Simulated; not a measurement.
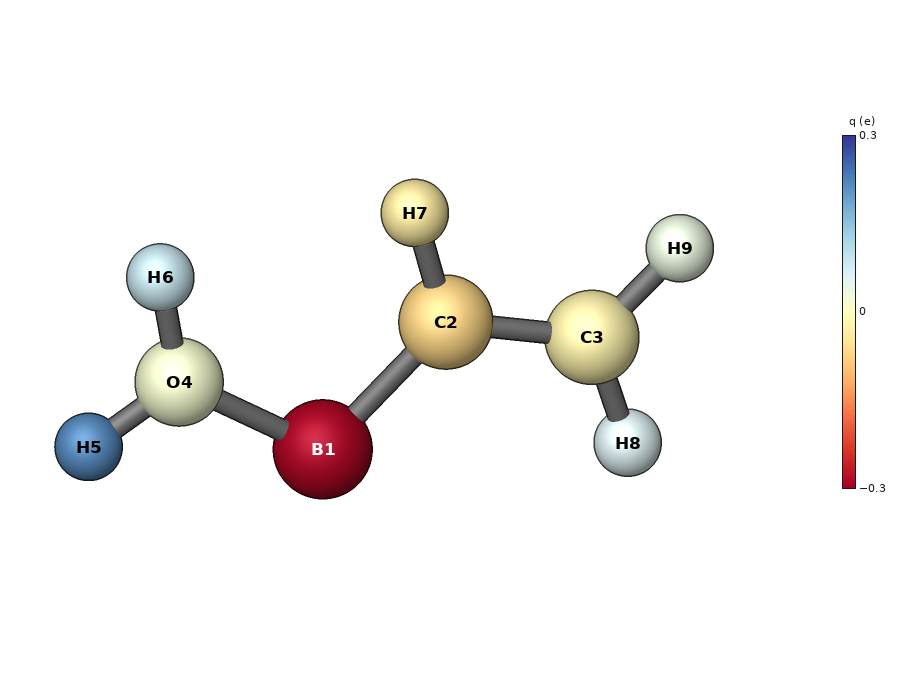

Atoms are coloured by their Mulliken charges. The geometry was computed by an optimisation with PBE-D4/def2-SVP. No frequency run is at hand to confirm it as a minimum. Properties computed with RKS PBE-D4/def2-SVP.

Which atom carries the highest charge (most positive or least negative)?

H5 (0.21 e).

And the lowest?

B1 (−0.29 e).

List the Mulliken charges.

| atom | value (e) |
| --- | --- |
| B1 | −0.29 |
| C2 | −0.07 |
| C3 | −0.02 |
| O4 | 0.02 |
| H5 | 0.21 |
| H6 | 0.08 |
| H7 | −0.03 |
| H8 | 0.06 |
| H9 | 0.04 |

Mulliken values depend strongly on the basis set and can even reverse the polarity of a bond.

Cost: a run of the calculation behind this (9 atoms in its input) took 93 s of wall time on 2 threads of Intel Xeon Platinum 8259CL. The host was shared, so the time is rough. The program was a development build.
